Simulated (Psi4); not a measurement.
**Single-point calculation, with input and output: CHFGaN**

System: CHFGaN, SMILES N#[C][GaH][F].
Method: MP2/def2-TZVP, RHF (Psi4 1.11).

The geometry comes from this level: PBE0-D4/def2-TZVP.

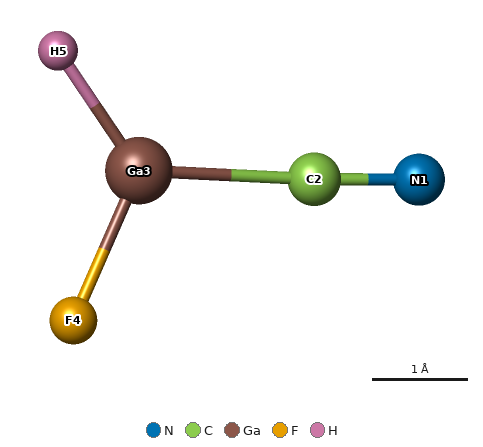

*The structure (ball-and-stick view, seen at a tilt; atoms are numbered from 1 in the order of the input). Sticks mark near contacts.*

## Input file (chfgan.inp)
```
memory 1.6 GB

molecule {
  0 1
  N      1.214000    -1.657200     1.266000
  C      0.641000    -0.864700     0.656300
  Ga    -0.259700     0.519000    -0.345500
  F     -1.724700    -0.053500    -1.092600
  H      0.179200     1.982700    -0.525600
  symmetry c1
}

set globals {
  basis           def2-TZVP
  num_frozen_docc 12
}

energy("mp2")
print_variables()
```

Launched with:
```bash
psi4 -i chfgan.inp -o chfgan.out -n 1
```

## Log
```
Psi4 1.11 release

    SCF Algorithm Type (re)set to DF.

   => Loading Basis Set <=

    Name: DEF2-TZVP
    Role: ORBITAL
    Keyword: BASIS

         ---------------------------------------------------------
                                   SCF
                              RHF Reference
                        1 Threads,   1525 MiB Core
         ---------------------------------------------------------

  ==> Geometry <==

    Molecular point group: c1
    Full point group: C1

    Geometry (in Angstrom), charge = 0, multiplicity = 1:

       Center              X                  Y                   Z               Mass
    ------------   -----------------  -----------------  -----------------  -----------------
         N            1.438424337074    -1.684797180658     1.435640955093    14.003074004430
         C            0.865424337074    -0.892297180658     0.825940955093    12.000000000000
         GA          -0.035275662926     0.491402819342    -0.175859044907    68.925573500000
         F           -1.500275662926    -0.081097180658    -0.922959044907    18.998403162730
         H            0.403624337074     1.955102819342    -0.355959044907     1.007825032230

  Running in c1 symmetry.

  Rotational constants: A =      0.48922  B =      0.09805  C =      0.08168 [cm^-1]
  Rotational constants: A =  14666.34665  B =   2939.46607  C =   2448.69288 [MHz]
  Nuclear repulsion =  224.030503645129642

  Charge       = 0
  Multiplicity = 1
  Electrons    = 54
  Nalpha       = 27
  Nbeta        = 27

  ==> Algorithm <==

  SCF Algorithm Type is DF.
  DIIS enabled.
  MOM disabled.
  Fractional occupation disabled.
  Guess Type is SAD.
  Energy threshold   = 1.00e-08
  Density threshold  = 1.00e-08
  Integral threshold = 1.00e-12

  ==> Primary Basis <==

  Basis Set: DEF2-TZVP
    Blend: DEF2-TZVP
    Number of shells: 53
    Number of basis functions: 147
    Number of Cartesian functions: 169
    Spherical Harmonics?: true
    Max angular momentum: 3

   => Loading Basis Set <=

    Name: (DEF2-TZVP AUX)
    Role: JKFIT
    Keyword: DF_BASIS_SCF

  ==> Integral Setup <==

  DFHelper Memory: AOs need 0.086 GiB; user supplied 1.118 GiB.
  SCF_SUBTYPE=INCORE selected. In-core MEM_DF algorithm will be used.
  Using in-core AOs.

  ==> MemDFJK: Density-Fitted J/K Matrices <==

    J tasked:                   Yes
    K tasked:                   Yes
    wK tasked:                   No
    Memory [MiB]:              1144
    Algorithm:                 Core
    Schwarz Cutoff:           1E-12
    Mask sparsity (%):       5.4607
    Fitting Condition:        1E-10

   => Auxiliary Basis Set <=

  Basis Set: (DEF2-TZVP AUX)
    Blend: DEF2-UNIVERSAL-JKFIT
    Number of shells: 141
    Number of basis functions: 513
    Number of Cartesian functions: 666
    Spherical Harmonics?: true
    Max angular momentum: 5

  Minimum eigenvalue in the overlap matrix is 4.6629953622E-04.
  Reciprocal condition number of the overlap matrix is 8.4373327894E-05.
    Using symmetric orthogonalization.

  ==> Pre-Iterations <==

  SCF Guess: Superposition of Atomic Densities via on-the-fly atomic UHF (no occupation information).

   -------------------------
    Irrep   Nso     Nmo
   -------------------------
     A        147     147
   -------------------------
    Total     147     147
   -------------------------

  ==> Iterations <==

                           Total Energy        Delta E     RMS |[F,P]|

   @DF-RHF iter SAD: -2110.62260101521815   -2.11062e+03   0.00000e+00
   @DF-RHF iter   1: -2114.23601652159778   -3.61342e+00   1.97584e-02 DIIS/ADIIS
   @DF-RHF iter   2: -2114.21143718193844    2.45793e-02   2.24265e-02 DIIS/ADIIS
   @DF-RHF iter   3: -2115.70083526722601   -1.48940e+00   9.09461e-04 DIIS/ADIIS
   @DF-RHF iter   4: -2115.70720772402910   -6.37246e-03   3.71858e-04 DIIS/ADIIS
   @DF-RHF iter   5: -2115.70851771537627   -1.30999e-03   1.37557e-04 DIIS/ADIIS
   @DF-RHF iter   6: -2115.70871741515339   -1.99700e-04   2.03247e-05 DIIS
   @DF-RHF iter   7: -2115.70872481075639   -7.39560e-06   1.15330e-05 DIIS
   @DF-RHF iter   8: -2115.70872618245266   -1.37170e-06   2.96644e-06 DIIS
   @DF-RHF iter   9: -2115.70872633340650   -1.50954e-07   4.54788e-07 DIIS
   @DF-RHF iter  10: -2115.70872633840554   -4.99904e-09   1.81928e-07 DIIS
   @DF-RHF iter  11: -2115.70872633978252   -1.37697e-09   8.19593e-08 DIIS
   @DF-RHF iter  12: -2115.70872634024090   -4.58385e-10   3.68081e-08 DIIS
   @DF-RHF iter  13: -2115.70872634035641   -1.15506e-10   1.12240e-08 DIIS
   @DF-RHF iter  14: -2115.70872634036459   -8.18545e-12   4.70727e-09 DIIS
  Energy and wave function converged.

  ==> Post-Iterations <==

    Orbital Energies [Eh]
    ---------------------

    Doubly Occupied:

       1A   -378.885004     2A    -48.235144     3A    -42.565509
       4A    -42.561433     5A    -42.560959     6A    -26.260671
       7A    -15.594974     8A    -11.265034     9A     -6.466199
      10A     -4.563959    11A     -4.557328    12A     -4.556245
      13A     -1.545559    14A     -1.276472    15A     -1.274198
      16A     -1.270838    17A     -1.268757    18A     -1.262284
      19A     -1.229157    20A     -0.735146    21A     -0.651874
      22A     -0.625692    23A     -0.622086    24A     -0.571480
      25A     -0.519694    26A     -0.490897    27A     -0.488073

    Virtual:

      28A      0.012481    29A      0.087224    30A      0.106795
      31A      0.148329    32A      0.176789    33A      0.187646
      34A      0.222653    35A      0.269441    36A      0.283902
      37A      0.313148    38A      0.333532    39A      0.375072
      40A      0.383049    41A      0.403362    42A      0.416163
      43A      0.418181    44A      0.447142    45A      0.485790
      46A      0.530542    47A      0.596193    48A      0.629725
      49A      0.643648    50A      0.697341    51A      0.754103
      52A      0.791785    53A      0.804036    54A      0.855782
      55A      0.867792    56A      0.929448    57A      0.933527
      58A      0.943795    59A      0.994256    60A      1.035101
      61A      1.062557    62A      1.078636    63A      1.134521
      64A      1.141772    65A      1.171295    66A      1.180185
      67A      1.181938    68A      1.222140    69A      1.368337
      70A      1.446810    71A      1.452316    72A      1.478452
      73A      1.527201    74A      1.548164    75A      1.600007
      76A      1.704474    77A      1.720470    78A      1.745882
      79A      1.964487    80A      2.019041    81A      2.066714
      82A      2.167115    83A      2.220243    84A      2.269466
      85A      2.360422    86A      2.368793    87A      2.515143
      88A      2.516876    89A      2.573068    90A      2.579203
      91A      2.605011    92A      2.659597    93A      2.684906
      94A      2.793365    95A      2.828213    96A      2.844523
      97A      2.918164    98A      2.947836    99A      2.956552
     100A      3.003282   101A      3.132933   102A      3.143615
     103A      3.185778   104A      3.301777   105A      3.323149
     106A      3.335401   107A      3.367563   108A      3.580897
     109A      3.707260   110A      3.734150   111A      3.735979
     112A      3.766887   113A      3.788252   114A      3.892982
     115A      3.936362   116A      4.141731   117A      4.326175
     118A      4.326299   119A      4.357030   120A      4.601179
     121A      4.820118   122A      4.869073   123A      4.882360
     124A      4.994553   125A      4.996404   126A      5.396014
     127A      5.425650   128A      5.826250   129A      5.886046
     130A      5.915754   131A      6.240037   132A      6.391033
     133A      7.427339   134A      7.428313   135A      7.429672
     136A      7.441696   137A      7.443303   138A      7.472521
     139A      7.509213   140A      8.934416   141A      8.956276
     142A      9.151555   143A      9.215934   144A      9.440381
     145A     23.832652   146A     33.299526   147A     58.644126

    Final Occupation by Irrep:
              A
    DOCC [    27 ]
    NA   [    27 ]
    NB   [    27 ]

  @DF-RHF Final Energy: -2115.70872634036459

   => Energetics <=

    Nuclear Repulsion Energy =            224.0305036451296417
    One-Electron Energy =               -3395.6691239685869732
    Two-Electron Energy =                1055.9298939830928248
    Total Energy =                      -2115.7087263403645920

Computation Completed

Properties will be evaluated at   0.000000,   0.000000,   0.000000 [a0]

Properties computed using the SCF density matrix

 Multipole Moments:

 ------------------------------------------------------------------------------------
     Multipole            Electronic (a.u.)      Nuclear  (a.u.)        Total (a.u.)
 ------------------------------------------------------------------------------------

 L = 1.  Multiply by 2.5417464519 to convert [e a0] to [Debye]
 Dipole X            :         -1.9223564            2.0203330            0.0979766
 Dipole Y            :          2.6243196           -1.3013557            1.3229639
 Dipole Z            :         -2.0349909            1.6835789           -0.3514120
 Magnitude           :                                                    1.3723423

 ------------------------------------------------------------------------------------

	total time  =          2 seconds =       0.03 minutes

  //>>>>>>>>>>>>>>>>>>>>>>>>>>>>>>>>>>>//
  //               DFMP2               //
  //<<<<<<<<<<<<<<<<<<<<<<<<<<<<<<<<<<<//

   => Loading Basis Set <=

    Name: (DEF2-TZVP AUX)
    Role: RIFIT
    Keyword: DF_BASIS_MP2

	 --------------------------------------------------------
	                          DF-MP2
	      2nd-Order Density-Fitted Moller-Plesset Theory
	              RMP2 Wavefunction,   1 Threads

	 --------------------------------------------------------

   => Auxiliary Basis Set <=

  Basis Set: (DEF2-TZVP AUX)
    Blend: DEF2-TZVP-RI
    Number of shells: 110
    Number of basis functions: 402
    Number of Cartesian functions: 517
    Spherical Harmonics?: true
    Max angular momentum: 5

	 --------------------------------------------------------
	                 NBF =   147, NAUX =   402
	 --------------------------------------------------------
	   CLASS    FOCC     OCC    AOCC    AVIR     VIR    FVIR
	   PAIRS      12      27      15     120     120       0
	 --------------------------------------------------------

	-----------------------------------------------------------
	 ==================> DF-MP2 Energies <====================
	-----------------------------------------------------------
	 Reference Energy          =   -2115.7087263403645920 [Eh]
	 Singles Energy            =      -0.0000000000000000 [Eh]
	 Same-Spin Energy          =      -0.2187867747173139 [Eh]
	 Opposite-Spin Energy      =      -0.5822191146826701 [Eh]
	 Correlation Energy        =      -0.8010058893999841 [Eh]
	 Total Energy              =   -2116.5097322297647224 [Eh]
	-----------------------------------------------------------
	 ================> DF-SCS-MP2 Energies <==================
	-----------------------------------------------------------
	 SCS Same-Spin Scale       =       0.3333333333333333 [-]
	 SCS Opposite-Spin Scale   =       1.2000000000000000 [-]
	 SCS Same-Spin Energy      =      -0.0729289249057713 [Eh]
	 SCS Opposite-Spin Energy  =      -0.6986629376192041 [Eh]
	 SCS Correlation Energy    =      -0.7715918625249754 [Eh]
	 SCS Total Energy          =   -2116.4803182028895208 [Eh]
	-----------------------------------------------------------

	total time  =          1 seconds =       0.02 minutes

  Variable Map:
  ----------------------------------------------------------------------------
  "CURRENT CORRELATION ENERGY"           =>      -0.801005889400
  "CURRENT ENERGY"                       =>   -2116.509732229765
  "CURRENT REFERENCE ENERGY"             =>   -2115.708726340365
  "CUSTOM SCS-MP2 CORRELATION ENERGY"    =>      -0.771591862525
  "CUSTOM SCS-MP2 TOTAL ENERGY"          =>   -2116.480318202890
  "DD SOLVATION ENERGY"                  =>       0.000000000000
  "HF KINETIC ENERGY"                    =>    2115.468587321779
  "HF POTENTIAL ENERGY"                  =>   -4231.177313662143
  "HF TOTAL ENERGY"                      =>   -2115.708726340365
  "HF VIRIAL RATIO"                      =>       2.000113515757
  "MP2 CORRELATION ENERGY"               =>      -0.801005889400
  "MP2 DOUBLES ENERGY"                   =>      -0.801005889400
  "MP2 OPPOSITE-SPIN CORRELATION ENERGY" =>      -0.582219114683
  "MP2 SAME-SPIN CORRELATION ENERGY"     =>      -0.218786774717
  "MP2 SINGLES ENERGY"                   =>      -0.000000000000
  "MP2 TOTAL ENERGY"                     =>   -2116.509732229765
  "NUCLEAR REPULSION ENERGY"             =>     224.030503645130
  "ONE-ELECTRON ENERGY"                  =>   -3395.669123968587
  "PCM POLARIZATION ENERGY"              =>       0.000000000000
  "PE ENERGY"                            =>       0.000000000000
  "SCF ITERATION ENERGY"                 =>   -2115.708726340365
  "SCF ITERATIONS"                       =>      14.000000000000
  "SCF TOTAL ENERGY"                     =>   -2115.708726340365
  "SCS-MP2 CORRELATION ENERGY"           =>      -0.771591862525
  "SCS-MP2 TOTAL ENERGY"                 =>   -2116.480318202890
  "TWO-ELECTRON ENERGY"                  =>    1055.929893983093

  Array Variable Map:
  ----------------------------------------------------------------------------
  "CURRENT DIPOLE"                       =>       0.097976588663 ... -0.351412045078 1 by 3
  "SCF DIPOLE"                           =>       0.097976588663 ... -0.351412045078 1 by 3
  "SCF TOTAL ENERGIES"                   =>   -2110.622601015218 ... -2115.708726340365 1 by 15

    Psi4 run time: 0:00:03.25
```

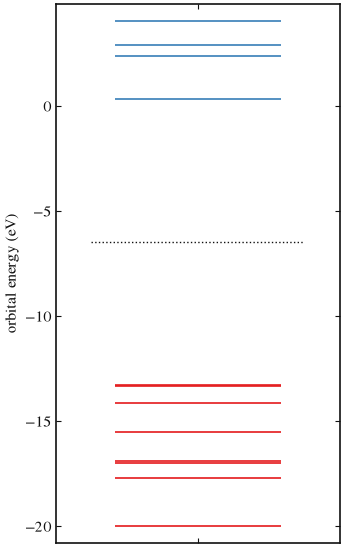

*Orbital energies near the frontier (SCF reference); the dotted line parts filled from empty levels, and levels within 0.02 eV of each other stand side by side.*

Highest filled −13.28 eV, lowest empty 0.34 eV, 13.62 eV apart.

## Results in brief

```tsv
quantity	value
outcome	converged
total energy	−2116.509732 hartree
SCF energy	−2115.708726 hartree
MP2 energy	−2116.509732 hartree
correlation energy	−0.801006 hartree
basis functions	147
HOMO of the SCF reference	−13.28 eV
LUMO of the SCF reference	0.34 eV
hardware	1 thread of Intel Xeon @ 2.50GHz (Skylake/Cascade Lake), 160 GiB of memory available, shared host
wall time	4.8 s
peak memory	0.31 GiB
```
